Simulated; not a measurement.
**Run report: AlInH3Cl3O, geometry relaxation**

AlInH3Cl3O, computed with RHF/def2-SVP.

The input holds or restrains some coordinates. It belongs to a series of runs on one base structure; here: pulled along the bonds that form and break, towards end A.

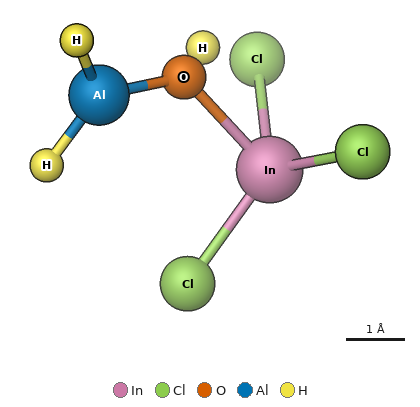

The starting structure (ball-and-stick view, seen at a tilt). Sticks mark near contacts. Bond lengths as drawn: Al–H 1.56 Å, Al–O 1.78 Å, Cl–In 2.44 to 2.79 Å and In–O 2.29 Å.

The input
```yaml
crystal:
  periodic: [false, false, false]
  atoms:
    - { symbol: In, position_ang: [0.0, 0.0, 0.0] }
    - { symbol: Cl, position_ang: [0.0, 0.0, 2.79] }
    - { symbol: Cl, position_ang: [2.113, 0.0, -1.22] }
    - { symbol: Cl, position_ang: [-2.113, 0.0, -1.22] }
    - { symbol: O, position_ang: [0.0957, -2.1711, 0.7221] }
    - { symbol: Al, position_ang: [-0.7201, -3.5449, -0.0624] }
    - { symbol: H, position_ang: [0.0298, -4.9017, -0.2361] }
    - { symbol: H, position_ang: [-2.1851, -3.392, -0.5764] }
    - { symbol: H, position_ang: [0.0673, -1.5267, 1.9541] }
basis:
  gaussian: { orbitals: def2-SVP }
hamiltonian:
  xc: hf
relax:
  f_tol: 0.15
  max_steps: 25
  restrain:
    - { distance: [0, 4], at: 3.19, k: 30.0 }
    - { distance: [8, 1], at: 2.57, k: 30.0 }
    - { distance: [0, 1], at: 2.44, k: 30.0 }
    - { distance: [8, 4], at: 1.01, k: 30.0 }
```

Launched with:
```bash
dft run input.yaml --threads 2 --pin off --max-ram 3072MiB --backend cpu --events-out ev --progress --plain --runs-dir out
```

Log
```
The last accepted step is kept in [file] (removed where the run ends without a failure and the disk answers)
Engine: dft, x86_64-unknown-linux-gnu
Functional definition: HF
  exchange = exact_x
  correlation = 0
1343 factors; integrals over basis functions are off by at most 4.9e-4 eV
mean field evaluation 1: about -51311.1194 eV, gradient 4.1e1 eV
mean field evaluation 2: about -51311.1262 eV, gradient 4.1e1 eV
mean field evaluation 4: about -51315.1015 eV, gradient 3.8e0 eV
mean field evaluation 8: about -51315.1541 eV, gradient 4.2e-4 eV
mean field -51315.15411536 eV, -1885.7971310789 hartree, gradient 1.1e-5 eV, S^2 0.000000; 0 other end points of the search recorded, 0 dependent functions left out
the calculation of the forces begins
reference -51315.15411536 eV, -1885.7971310789 hartree; 48, 48 occupied and 79, 79 virtual orbitals, 1343 factors
relax step   1: F+E_penalty+E_count = -51315.15411536 eV  Δ(F+E_penalty+E_count) = +0.000e0 eV  max|allowed force component| = 2.649e0 eV/Å  E_restraint = 26.44713146 eV  max|allowed force component, restraints' pulls added| = 2.823e1 eV/Å  Δτ_max = 0.0000 Å  (30 SCF iters, accepted)
  distance In 0 - O 4 = 2.2900 Å
  distance H 8 - Cl 1 = 1.7419 Å
  distance In 0 - Cl 1 = 2.7900 Å
  distance H 8 - O 4 = 1.3906 Å
these checks for a lower state are left out or cut short: starts, cluster_reference, orbital_swaps, neighbouring_geometries, increment
1343 factors; integrals over basis functions are off by at most 6.8e-4 eV
mean field evaluation 16: about -51315.7402 eV, gradient 2.3e-5 eV
mean field -51315.74016818 eV, -1885.8186681227 hartree, gradient 1.4e-5 eV, S^2 0.000000; 0 other end points of the search recorded, 0 dependent functions left out
[... from here on the field's lines of each further geometry are left out, up to the last ...]
relax step   2: F+E_penalty+E_count = -51315.74016818 eV  Δ(F+E_penalty+E_count) = -5.861e-1 eV  max|allowed force component| = 4.537e0 eV/Å  E_restraint = 11.79802926 eV  max|allowed force component, restraints' pulls added| = 2.055e1 eV/Å  Δτ_max = 0.1949 Å  (34 SCF iters, accepted)
relax step   3: F+E_penalty+E_count = -51316.58164099 eV  Δ(F+E_penalty+E_count) = -8.415e-1 eV  max|allowed force component| = 2.319e0 eV/Å  E_restraint = 3.87090561 eV  max|allowed force component, restraints' pulls added| = 9.906e0 eV/Å  Δτ_max = 0.1949 Å  (34 SCF iters, accepted)
relax step   4: F+E_penalty+E_count = -51316.91709045 eV  Δ(F+E_penalty+E_count) = -3.354e-1 eV  max|allowed force component| = 1.495e0 eV/Å  E_restraint = 0.35295582 eV  max|allowed force component, restraints' pulls added| = 3.709e0 eV/Å  Δτ_max = 0.1947 Å  (34 SCF iters, accepted)
relax step   5: F+E_penalty+E_count = -51317.10605048 eV  Δ(F+E_penalty+E_count) = -1.890e-1 eV  max|allowed force component| = 1.474e0 eV/Å  E_restraint = 0.09067407 eV  max|allowed force component, restraints' pulls added| = 2.135e0 eV/Å  Δτ_max = 0.1946 Å  (34 SCF iters, accepted)
relax step   6: F+E_penalty+E_count = -51317.22420389 eV  Δ(F+E_penalty+E_count) = -1.182e-1 eV  max|allowed force component| = 1.149e0 eV/Å  E_restraint = 0.06527053 eV  max|allowed force component, restraints' pulls added| = 8.023e-1 eV/Å  Δτ_max = 0.1998 Å  (27 SCF iters, accepted)
relax step   7: F+E_penalty+E_count = -51317.23347273 eV  Δ(F+E_penalty+E_count) = -9.269e-3 eV  max|allowed force component| = 1.489e0 eV/Å  E_restraint = 0.04304580 eV  max|allowed force component, restraints' pulls added| = 8.046e-1 eV/Å  Δτ_max = 0.1467 Å  (27 SCF iters, accepted)
relax step   8: F+E_penalty+E_count = -51317.28360334 eV  Δ(F+E_penalty+E_count) = -5.013e-2 eV  max|allowed force component| = 1.262e0 eV/Å  E_restraint = 0.04345003 eV  max|allowed force component, restraints' pulls added| = 2.128e-1 eV/Å  Δτ_max = 0.2000 Å  (27 SCF iters, accepted)
relax step   9: F+E_penalty+E_count = -51317.30049830 eV  Δ(F+E_penalty+E_count) = -1.689e-2 eV  max|allowed force component| = 1.159e0 eV/Å  E_restraint = 0.04415998 eV  max|allowed force component, restraints' pulls added| = 3.985e-2 eV/Å  Δτ_max = 0.2000 Å  (27 SCF iters, accepted)
relax step  10: F+E_penalty+E_count = -51317.30411512 eV  Δ(F+E_penalty+E_count) = -3.617e-3 eV  max|allowed force component| = 1.108e0 eV/Å  E_restraint = 0.04151316 eV  max|allowed force component, restraints' pulls added| = 1.894e-1 eV/Å  Δτ_max = 0.1990 Å  (27 SCF iters, accepted)
relax step  11: F+E_penalty+E_count = -51317.30804464 eV  Δ(F+E_penalty+E_count) = -3.930e-3 eV  max|allowed force component| = 1.123e0 eV/Å  E_restraint = 0.04311134 eV  max|allowed force component, restraints' pulls added| = 2.251e-1 eV/Å  Δτ_max = 0.0877 Å  (27 SCF iters, accepted)
relax step  12: F+E_penalty+E_count = -51317.32814555 eV  Δ(F+E_penalty+E_count) = -2.010e-2 eV  max|allowed force component| = 1.241e0 eV/Å  E_restraint = 0.04045106 eV  max|allowed force component, restraints' pulls added| = 1.704e-1 eV/Å  Δτ_max = 0.2000 Å  (27 SCF iters, accepted)
relax step  13: F+E_penalty+E_count = -51317.32563749 eV  Δ(F+E_penalty+E_count) = +2.508e-3 eV  max|allowed force component| = 1.590e0 eV/Å  E_restraint = 0.02652616 eV  max|allowed force component, restraints' pulls added| = 8.431e-1 eV/Å  Δτ_max = 0.1953 Å  (26 SCF iters, accepted)
relax step  14: F+E_penalty+E_count = -51317.33939875 eV  Δ(F+E_penalty+E_count) = -1.376e-2 eV  max|allowed force component| = 1.477e0 eV/Å  E_restraint = 0.03125261 eV  max|allowed force component, restraints' pulls added| = 5.933e-1 eV/Å  Δτ_max = 0.1876 Å  (26 SCF iters, accepted)
relax step  15: F+E_penalty+E_count = -51317.39712287 eV  Δ(F+E_penalty+E_count) = -5.772e-2 eV  max|allowed force component| = 1.160e0 eV/Å  E_restraint = 0.03982744 eV  max|allowed force component, restraints' pulls added| = 1.349e-1 eV/Å  Δτ_max = 0.2000 Å  (26 SCF iters, accepted)
relax step  16: F+E_penalty+E_count = -51317.41972090 eV  Δ(F+E_penalty+E_count) = -2.260e-2 eV  max|allowed force component| = 1.232e0 eV/Å  E_restraint = 0.04379575 eV  max|allowed force component, restraints' pulls added| = 1.683e-1 eV/Å  Δτ_max = 0.1954 Å  (26 SCF iters, accepted)
relax step  17: F+E_penalty+E_count = -51317.41086583 eV  Δ(F+E_penalty+E_count) = +8.855e-3 eV  max|allowed force component| = 1.315e0 eV/Å  E_restraint = 0.03740903 eV  max|allowed force component, restraints' pulls added| = 4.092e-1 eV/Å  Δτ_max = 0.1923 Å  (27 SCF iters, rejected (line search))
relax step  18: F+E_penalty+E_count = -51317.42898111 eV  Δ(F+E_penalty+E_count) = -9.260e-3 eV  max|allowed force component| = 1.202e0 eV/Å  E_restraint = 0.04336672 eV  max|allowed force component, restraints' pulls added| = 1.163e-1 eV/Å  Δτ_max = 0.0962 Å  (27 SCF iters, accepted)
the calculation of the forces begins
reference -51317.43514057 eV, -1885.8809572090 hartree; 48, 48 occupied and 79, 79 virtual orbitals, 1345 factors
relax step  19: F+E_penalty+E_count = -51317.43514057 eV  Δ(F+E_penalty+E_count) = -6.159e-3 eV  max|allowed force component| = 1.161e0 eV/Å  E_restraint = 0.04194891 eV  max|allowed force component, restraints' pulls added| = 8.390e-2 eV/Å  Δτ_max = 0.0965 Å  (27 SCF iters, accepted)
```

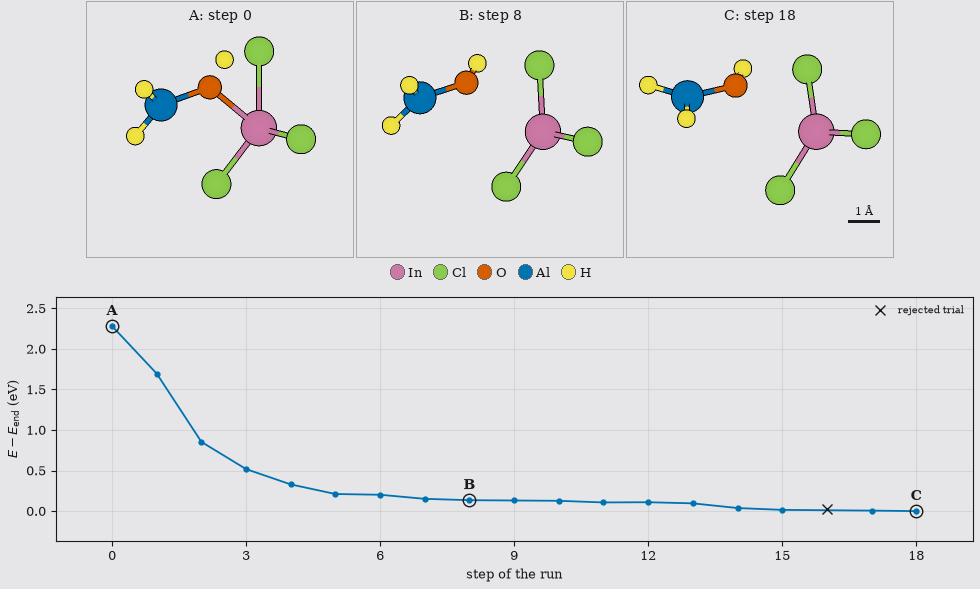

Frames of the restrained relaxation (ball-and-stick view, seen at a tilt) above the curves, on which the letters mark them (the first geometry is step 0 here and step 1 in the log).

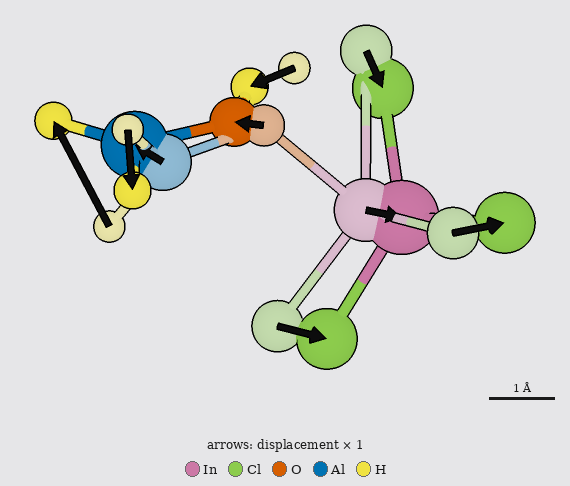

Start (faint) and end (solid) with the displacements as black arrows, at true length (ball-and-stick view, seen at a tilt). The two geometries are laid on each other by the best rigid fit. The largest move after the best rigid fit is that of H8, 1.87 Å. Largest moves by element: H 1.87 Å, Cl 0.89 Å, In 0.58 Å, Al 0.51 Å, O 0.47 Å. Among the contacts that change: In1–O5 2.290 → 3.171 Å, O5–H9 1.391 → 0.970 Å, In1–Cl2 2.790 → 2.412 Å, In1–Cl3 2.440 → 2.322 Å. New bonds form: O5–H9 (1.39 → 0.97 Å). Bonds break: In1–O5 (2.29 → 3.17 Å). Among the angles that change: H7–Al6–H8 120.0° → 125.0°, O5–Al6–H7 120.0° → 115.7°, Cl2–In1–Cl4 120.0° → 117.7°. Over 18 geometry steps the energy falls by 2.281 eV. Largest force component: 2.6 eV/Å at the start, 1.2 eV/Å at the end. The line search rejected the trial step at point 16 (counted from 0) and went back. (Atoms are counted from 1 in the order of the input.)

```
  distance In 0 - O 4 = 3.1712 Å
  distance H 8 - Cl 1 = 2.5768 Å
  distance In 0 - Cl 1 = 2.4122 Å
  distance H 8 - O 4 = 0.9697 Å
1345 factors; integrals over basis functions are off by at most 3.0e-4 eV
mean field -51317.43514057 eV, -1885.8809572090 hartree, gradient 1.6e-5 eV, S^2 0.000000; 1 other end points of the search recorded, 0 dependent functions left out
the calculation of the forces begins
reference -51317.43514057 eV, -1885.8809572090 hartree; 48, 48 occupied and 79, 79 virtual orbitals, 1345 factors
Total energy: -51317.43514057 eV, -1885.8809572090 hartree
Atom 0 at     0.297666     0.482841    -0.068480 Å, force    -0.237392    -0.570792     0.969668 eV/Å
Atom 1 at    -0.149724     0.389440     2.299992 Å, force     0.164025     0.193895    -0.786017 eV/Å
Atom 2 at     2.469983     0.795134    -0.828397 Å, force    -0.009208    -0.002181     0.011780 eV/Å
Atom 3 at    -1.527923     0.524427    -1.513045 Å, force     0.014488    -0.002151    -0.004384 eV/Å
Atom 4 at    -0.200053    -2.532980     0.776182 Å, force    -0.140680     1.160522     0.931178 eV/Å
Atom 5 at    -0.880728    -3.966371     0.148605 Å, force    -0.066605    -0.083904    -0.020446 eV/Å
Atom 6 at    -0.148014    -4.578348    -1.099701 Å, force    -0.042914     0.032016     0.026464 eV/Å
Atom 7 at    -2.170081    -4.570485     0.826980 Å, force     0.078166     0.011136    -0.018766 eV/Å
Atom 8 at    -0.403526    -2.080059     1.609165 Å, force     0.240120    -0.738540    -1.109477 eV/Å
Dipole moment:    -0.112409    -0.235518     0.108605 e Å
```

Trajectory as extended XYZ (Å, eV, eV/Å), 12 of the 19 frames kept, from step=1 to step=19
```
9
Properties=species:S:1:pos:R:3:forces:R:3 step=1 energy=-51315.15411
In    0.0000    0.0000    0.0000    0.2969  -2.1295   0.0392
Cl    0.0000    0.0000    2.7900    0.0326  -0.7807  -2.0412
Cl    2.1130    0.0000   -1.2200   -1.1975   0.4401   0.7719
Cl   -2.1130    0.0000   -1.2200    1.1982   0.3816   0.8189
O     0.0957   -2.1711    0.7221   -1.0383   2.4616   2.2711
Al   -0.7201   -3.5449   -0.0624    0.5612   0.7340   0.6923
H     0.0298   -4.9017   -0.2361    0.2231  -0.0615   0.0699
H    -2.1851   -3.3920   -0.5764   -0.1108   0.1174   0.0270
H     0.0673   -1.5267    1.9541    0.0347  -1.1630  -2.6490
9
Properties=species:S:1:pos:R:3:forces:R:3 step=3 energy=-51316.58164
In   -0.0063    0.2797    0.0713    0.2882  -1.5859   0.7213
Cl   -0.0106    0.2465    2.6933   -0.0235   0.4316  -2.3191
Cl    2.0815    0.0110   -1.1999   -1.3952   0.4720   0.8877
Cl   -2.0831    0.0098   -1.1999    1.3114   0.4252   0.8765
O     0.1019   -2.3851    0.9150   -0.5083   1.7822   0.5547
Al   -0.7225   -3.5568   -0.0520    0.1529  -0.1440   0.7166
H     0.0346   -4.9042   -0.2379    0.2049  -0.1001  -0.1516
H    -2.1859   -3.3873   -0.5763    0.0019   0.2189  -0.0015
H     0.0780   -1.8501    1.7377   -0.0323  -1.5000  -1.2846
9
Properties=species:S:1:pos:R:3:forces:R:3 step=4 energy=-51316.91709
In   -0.0017    0.4143    0.0936    0.1488  -1.4025   0.3471
Cl   -0.0152    0.3857    2.5573   -0.0075   0.3437  -1.4954
Cl    2.0177    0.0401   -1.1579   -0.8688   0.4735   0.5973
Cl   -2.0222    0.0366   -1.1571    0.8606   0.4463   0.6143
O     0.1014   -2.5239    0.9522   -0.0534   1.1004  -0.0876
Al   -0.7339   -3.5960   -0.0391   -0.1573  -0.6071   0.1193
H     0.0459   -4.9187   -0.2532    0.1347  -0.2926  -0.2658
H    -2.1862   -3.3763   -0.5774   -0.0262   0.1521   0.0011
H     0.0818   -1.9983    1.7329   -0.0308  -0.2140   0.1697
9
Properties=species:S:1:pos:R:3:forces:R:3 step=6 energy=-51317.22420
In    0.0486    0.3747    0.0045   -0.0437  -0.4171   1.1490
Cl    0.0195    0.4750    2.4049    0.0176   0.0635  -0.7744
Cl    2.0346    0.3424   -1.1625    0.2876   0.0470  -0.1462
Cl   -1.9723    0.4144   -1.1187   -0.1848   0.0152  -0.0952
O     0.0490   -2.6372    1.0234   -0.5056   0.7961   0.1429
Al   -0.7495   -3.8183    0.0409    0.4415   0.4948   0.5712
H     0.0707   -5.1106   -0.3012    0.0005   0.0153   0.0068
H    -2.1844   -3.5266   -0.5263   -0.0055   0.0237   0.0605
H    -0.0286   -2.0500    1.7863   -0.0075  -1.0385  -0.9145
9
Properties=species:S:1:pos:R:3:forces:R:3 step=8 energy=-51317.28360
In    0.1016    0.4404   -0.0255   -0.0240  -0.5509   0.9911
Cl    0.0569    0.3728    2.3845    0.0361   0.1838  -0.8115
Cl    2.1249    0.5807   -1.1618   -0.0198   0.0206   0.0311
Cl   -1.9215    0.5317   -1.1692    0.0204   0.0115   0.0049
O    -0.0551   -2.5871    0.9005    0.0696   1.2491   1.1032
Al   -0.7864   -3.8936    0.0999   -0.0660   0.0048  -0.1490
H     0.0978   -5.1439   -0.2351    0.0063  -0.0421   0.0344
H    -2.2696   -3.7171   -0.3921   -0.0071  -0.0693   0.0580
H    -0.0610   -2.1202    1.7501   -0.0154  -0.8076  -1.2622
9
Properties=species:S:1:pos:R:3:forces:R:3 step=9 energy=-51317.30050
In    0.1295    0.4765   -0.0267   -0.0353  -0.5550   0.9958
Cl    0.0788    0.3597    2.3817    0.0302   0.1839  -0.8112
Cl    2.1658    0.6658   -1.1303   -0.0033   0.0064   0.0141
Cl   -1.8804    0.6156   -1.1861    0.0000   0.0021  -0.0025
O    -0.1021   -2.5678    0.8333    0.0671   1.0967   0.9365
Al   -0.8066   -3.9371    0.1028   -0.0258   0.0256  -0.0118
H     0.1248   -5.1581   -0.2236   -0.0009   0.0039   0.0028
H    -2.3289   -3.8770   -0.2876    0.0175  -0.0316   0.0348
H    -0.0933   -2.1141    1.6879   -0.0494  -0.7321  -1.1585
9
Properties=species:S:1:pos:R:3:forces:R:3 step=11 energy=-51317.30804
In    0.1750    0.5186   -0.0273   -0.0765  -0.5824   0.9984
Cl    0.1033    0.3493    2.3777    0.0330   0.1888  -0.8078
Cl    2.2280    0.7336   -1.0904    0.0209   0.0031  -0.0075
Cl   -1.8221    0.6948   -1.2016   -0.0180   0.0101  -0.0185
O    -0.1794   -2.5375    0.7538    0.0930   0.9952   0.8608
Al   -0.8262   -3.9779    0.0981   -0.1677  -0.0222   0.1397
H     0.1799   -5.1335   -0.2627   -0.0378   0.0788  -0.0524
H    -2.3947   -4.0896   -0.1099    0.2251   0.0219   0.0104
H    -0.1763   -2.0942    1.6137   -0.0719  -0.6931  -1.1231
9
Properties=species:S:1:pos:R:3:forces:R:3 step=12 energy=-51317.32815
In    0.1987    0.5000   -0.0325   -0.0875  -0.5235   0.9834
Cl    0.0756    0.3694    2.3726    0.0422   0.1566  -0.8151
Cl    2.2658    0.6945   -1.0705    0.0210  -0.0023  -0.0040
Cl   -1.7836    0.7004   -1.2305   -0.0073  -0.0096  -0.0145
O    -0.1837   -2.5441    0.7725    0.0409   1.2407   1.0551
Al   -0.8210   -3.9830    0.1184   -0.1338  -0.1314  -0.0528
H     0.2059   -5.0412   -0.4382   -0.0634   0.0999   0.0030
H    -2.3890   -4.1711    0.0509    0.1342  -0.0026   0.0471
H    -0.2812   -2.0613    1.6086    0.0536  -0.8279  -1.2022
9
Properties=species:S:1:pos:R:3:forces:R:3 step=14 energy=-51317.33940
In    0.2651    0.5048   -0.0401   -0.2215  -0.5992   0.9795
Cl   -0.0006    0.3915    2.3558    0.1384   0.1881  -0.8134
Cl    2.3578    0.6863   -1.0265    0.0148   0.0160   0.0283
Cl   -1.6903    0.6355   -1.2952    0.0108   0.0182  -0.0327
O    -0.2225   -2.5216    0.7810   -0.1461   1.1313   1.2884
Al   -0.8341   -3.9913    0.1474   -0.1441  -0.0556  -0.2919
H     0.1902   -4.8472   -0.7383   -0.3295   0.2345   0.2842
H    -2.3840   -4.3506    0.3508    0.4857   0.0299   0.0342
H    -0.3941   -2.0439    1.6163    0.1916  -0.9634  -1.4767
9
Properties=species:S:1:pos:R:3:forces:R:3 step=16 energy=-51317.41972
In    0.2958    0.4833   -0.0524   -0.1940  -0.5375   0.9253
Cl   -0.0802    0.3839    2.3286    0.1414   0.1758  -0.8137
Cl    2.4408    0.7887   -0.8956   -0.0436  -0.0114   0.0366
Cl   -1.5769    0.5480   -1.4372    0.0343  -0.0041   0.0103
O    -0.2110   -2.5371    0.7711   -0.1103   1.2321   0.8878
Al   -0.8641   -3.9829    0.1507   -0.1683  -0.0906  -0.0899
H    -0.0214   -4.6672   -0.9850   -0.0463   0.0017   0.0281
H    -2.2556   -4.4996    0.6937    0.1433  -0.0033  -0.0073
H    -0.4398   -2.0534    1.5775    0.2436  -0.7626  -0.9772
9
Properties=species:S:1:pos:R:3:forces:R:3 step=17 energy=-51317.41087 accepted=F
In    0.3145    0.4835   -0.0783   -0.2711  -0.5964   1.0041
Cl   -0.1602    0.3829    2.2869    0.2086   0.2331  -0.7859
Cl    2.4903    0.8021   -0.8359   -0.0795  -0.0089   0.0287
Cl   -1.5318    0.4989   -1.5013    0.0593   0.0034  -0.0154
O    -0.2166   -2.5230    0.7814   -0.1291   1.1989   1.0447
Al   -0.9041   -3.9343    0.1164   -0.1400  -0.4092   0.2824
H    -0.1257   -4.5615   -1.1038   -0.1716   0.1115   0.0275
H    -2.1744   -4.5818    0.8475    0.2942   0.1780  -0.2709
H    -0.4043   -2.1031    1.6385    0.2292  -0.7105  -1.3152
9
Properties=species:S:1:pos:R:3:forces:R:3 step=19 energy=-51317.43514
In    0.2977    0.4828   -0.0685   -0.2374  -0.5708   0.9697
Cl   -0.1497    0.3894    2.3000    0.1640   0.1939  -0.7860
Cl    2.4700    0.7951   -0.8284   -0.0092  -0.0022   0.0118
Cl   -1.5279    0.5244   -1.5130    0.0145  -0.0022  -0.0044
O    -0.2001   -2.5330    0.7762   -0.1407   1.1605   0.9312
Al   -0.8807   -3.9664    0.1486   -0.0666  -0.0839  -0.0204
H    -0.1480   -4.5783   -1.0997   -0.0429   0.0320   0.0265
H    -2.1701   -4.5705    0.8270    0.0782   0.0111  -0.0188
H    -0.4035   -2.0801    1.6092    0.2401  -0.7385  -1.1095
```

Results in brief

| quantity | value |
| --- | --- |
| outcome | converged under the restraints of the input |
| total energy | −51317.4351 eV |
| mean-field energy | −51317.4351 eV |
| largest force (length of the vector) at the end, held atoms and coordinates included | 1.495 eV/Å |
| hardware | 2 threads of Intel Xeon (Granite Rapids), 32 GiB of memory available, shared host |
| wall time | 37 s (CPU time 70 s) |
| peak memory | 0.38 GiB |
